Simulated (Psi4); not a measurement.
# C3H4N2 (imidazole) at M06-L/def2-SVP

Aim: the energy change on altering one bond length of C3H4N2 (imidazole) at M06-L/def2-SVP, from 2 runs. 

The results are computed with Psi4 1.11.

### Step 1. The structure to begin with

C3H4N2 has 9 atoms, charge 0, and is taken as a singlet. SMILES: `c1c[nH]cn1`. The coordinates come from a PBE0-D4/def2-TZVP relaxation.

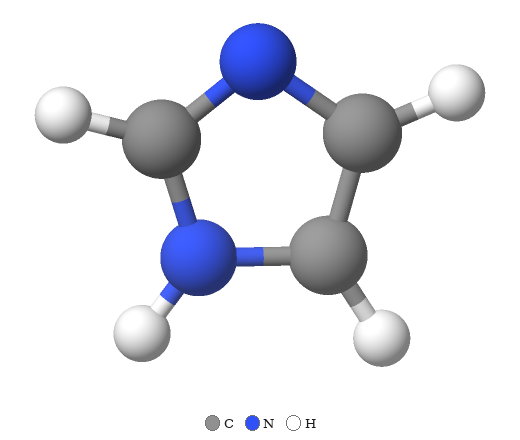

Viewed from a chosen angle; carbon grey, nitrogen blue, hydrogen white.

### Step 2. Energy and gradient at M06-L/def2-SVP

Input file job.dat:

```
memory 2.2 GB

molecule {
  0 1
  C      0.001410     1.139060    -0.466270
  C      0.708380    -0.004470    -0.704160
  N      0.203350    -0.924240     0.174540
  C     -0.767960    -0.307830     0.891010
  N     -0.915140     0.938890     0.528890
  H      0.102920     2.094350    -0.957320
  H      1.499340    -0.241150    -1.395890
  H      0.499250    -1.879370     0.269450
  H     -1.331530    -0.815240     1.659740
  symmetry c1
}

set basis def2-SVP
set reference rks
set puream true
set e_convergence 1e-09
set d_convergence 1e-08
set scf_type pk
set dft_radial_points 99
set dft_spherical_points 590

e, wfn = gradient("m06-l", return_wfn=True)
oeprop(wfn, "DIPOLE", "MULLIKEN_CHARGES", "MAYER_INDICES", title="M06-L")
```

The run is started by

```sh
$ psi4 job.dat job.out -n 1
```

job.out:

```text
[...]
  Running in c1 symmetry.
[...]
  Nuclear repulsion =  164.120452134819942
[...]
  Multiplicity = 1
[...]
  Nalpha       = 18
  Nbeta        = 18
[...]
    Number of basis functions: 90
[...]
   @RKS iter   1:  -225.73177697016439    1.67208e-01   7.96347e-03 DIIS/ADIIS
[...]
   @RKS iter  13:  -226.02467634595260   -1.36424e-12   2.54743e-09 DIIS
[...]
  @RKS Final Energy:  -226.02467634595260
   => Energetics <=
    Nuclear Repulsion Energy =            164.1204521348199421
    One-Electron Energy =                -629.4706062469388144
    Two-Electron Energy =                 270.9096629626528738
    DFT Exchange-Correlation Energy =     -31.5841851964866400
    Empirical Dispersion Energy =           0.0000000000000000
    VV10 Nonlocal Energy =                  0.0000000000000000
    Total Energy =                       -226.0246763459525994
[...]
  -Total Gradient:
     Atom            X                  Y                   Z
    ------   -----------------  -----------------  -----------------
       1        0.005547587638    -0.001146228669    -0.005061837228
       2       -0.002374131092     0.002573169136     0.001317415265
       3       -0.001410416559     0.001386389827     0.000839870116
       4        0.000958138251    -0.003153662993     0.000332219363
       5        0.002033188786    -0.006008744750     0.000427112660
       6       -0.000681429511    -0.006122298131     0.003177367888
       7       -0.004822835909     0.002050681991     0.003968833727
       8       -0.002478341643     0.006791123055    -0.000301341481
       9        0.003200200447     0.003625055459    -0.004669849406
[...]
 Multipole Moments:
 ------------------------------------------------------------------------------------
     Multipole            Electronic (a.u.)      Nuclear  (a.u.)        Total (a.u.)
 ------------------------------------------------------------------------------------
 L = 1.  Multiply by 2.5417464519 to convert [e a0] to [Debye]
 Dipole X            :         -0.5611425            1.2681028            0.7069603
 Dipole Y            :          0.0270101           -1.2994176           -1.2724075
 Dipole Z            :          0.5482644           -0.7335674           -0.1853030
 Magnitude           :                                                    1.4673619
[...]
  Mulliken Charges: (a.u.)
   Center  Symbol    Alpha    Beta     Spin     Total
       1     C     2.99674  2.99674  0.00000  0.00652
       2     C     2.99613  2.99613  0.00000  0.00775
       3     N     3.58928  3.58928  0.00000 -0.17857
       4     C     2.93147  2.93147  0.00000  0.13705
       5     N     3.63861  3.63861  0.00000 -0.27721
       6     H     0.47785  0.47785  0.00000  0.04429
       7     H     0.47427  0.47427  0.00000  0.05145
       8     H     0.42245  0.42245  0.00000  0.15510
       9     H     0.47319  0.47319  0.00000  0.05362
   Total alpha = 18.00000, Total beta = 18.00000, Total charge =  0.00000
[...]
```

Run time: 33 s. Hardware: 1 thread of Intel Xeon 6975P-C (Granite Rapids), shared host; peak memory 1.3 GiB.

### Step 3. The distorted shape: a single-point energy at M06-L/def2-SVP

Input file c3h4n2.py:

```python
import psi4

psi4.set_memory('2200 MB')
psi4.set_num_threads(1)
psi4.core.set_output_file('psi4.out', False)

molecule = psi4.geometry("""
0 1
C     -0.44571836     2.28668199    -0.48899120
C      0.89026132     0.12572348    -0.93853815
N     -0.06410707    -1.61238992     0.72196420
C     -1.89961695    -0.44754384     2.07589627
N     -2.17774684     1.90841552     1.39158865
H     -0.25389226     4.09191846    -1.41694121
H      2.83334197    -0.45570745    -2.63784980
H      0.49506289    -3.41732403     0.90131810
H     -2.96460990    -1.40640977     3.52858544
units bohr
symmetry c1
""")

psi4.set_options({
    'basis': 'def2-SVP',
    'reference': 'rks',
    'puream': True,
    'e_convergence': 1e-09,
    'd_convergence': 1e-08,
    'scf_type': 'pk',
    'dft_radial_points': 99,
    'dft_spherical_points': 590,
})

e_tot, wfn = psi4.energy("m06-l", return_wfn=True)
psi4.oeprop(wfn, "LOWDIN_CHARGES", "MAYER_INDICES", "DIPOLE", title="M06-L")
print(f'm06-l energy: {e_tot:.10f} Eh')
```

The run is started by

```sh
$ python c3h4n2.py
```

psi4.out:

```text
[...]
  Running in c1 symmetry.
[...]
  Nuclear repulsion =  162.854027723345979
[...]
  Multiplicity = 1
[...]
  Nalpha       = 18
  Nbeta        = 18
[...]
    Number of basis functions: 90
[...]
   @RKS iter   1:  -225.65808858027481    1.55833e-01   8.32385e-03 ADIIS/DIIS
[...]
   @RKS iter  13:  -225.98628616426814   -1.40687e-11   6.49381e-09 DIIS
[...]
    Orbital Energies [Eh]
    ---------------------
    Doubly Occupied:
       1A    -14.244656     2A    -14.157785     3A    -10.110065
       4A    -10.109160     5A    -10.068554     6A     -0.978843
       7A     -0.832519     8A     -0.696246     9A     -0.579404
      10A     -0.549572    11A     -0.506827    12A     -0.407953
      13A     -0.406998    14A     -0.369017    15A     -0.363267
      16A     -0.264574    17A     -0.234346    18A     -0.212875
[...]
  @RKS Final Energy:  -225.98628616426814
   => Energetics <=
    Nuclear Repulsion Energy =            162.8540277233459790
    One-Electron Energy =                -626.9261469558348381
    Two-Electron Energy =                 269.5732402444839977
    DFT Exchange-Correlation Energy =     -31.4874071762633143
    Empirical Dispersion Energy =           0.0000000000000000
    VV10 Nonlocal Energy =                  0.0000000000000000
    Total Energy =                       -225.9862861642681366
[...]
 Multipole Moments:
 ------------------------------------------------------------------------------------
     Multipole            Electronic (a.u.)      Nuclear  (a.u.)        Total (a.u.)
 ------------------------------------------------------------------------------------
 L = 1.  Multiply by 2.5417464519 to convert [e a0] to [Debye]
 Dipole X            :         -0.8058001            1.4773806            0.6715805
 Dipole Y            :          0.0981761           -1.3620403           -1.2638642
 Dipole Z            :          0.7630598           -0.9165905           -0.1535308
 Magnitude           :                                                    1.4394252
[...]
```

On the terminal:

```text
m06-l energy: -225.9862861643 Eh
```

Run time: 30 s. Hardware: 1 thread of Intel Xeon 6975P-C (Granite Rapids), shared host; peak memory 1.3 GiB.

### Step 4. Summary of results

At M06-L/def2-SVP:

| quantity | value |
| --- | --- |
| first shape: total energy | -226.02468 Eh |
| first shape: dipole moment | 3.73 D |
| first shape: HOMO energy | -5.76 eV |
| first shape: LUMO energy | 0.03 eV |
| first shape: HOMO–LUMO gap | 5.79 eV |
| first shape: largest force on an atom | 0.391 eV/Å |
| distorted shape: total energy | -225.98629 Eh |
| distorted shape: dipole moment | 3.66 D |
| distorted shape: HOMO energy | -5.79 eV |
| distorted shape: LUMO energy | 0.02 eV |
| distorted shape: HOMO–LUMO gap | 5.82 eV |
| energy change with the C2–H7 bond stretched from 1.077 to 1.400 Å | 1.045 eV |

**Reading.** With the C2–H7 bond stretched from 1.077 to 1.400 Å the energy rises by 1.04 eV (101 kJ/mol). The first shape isn't relaxed at this level, so the change isn't measured from a minimum. The largest force (first shape) is 0.39 eV/Å: the shape isn't a stationary point for this species at this level.
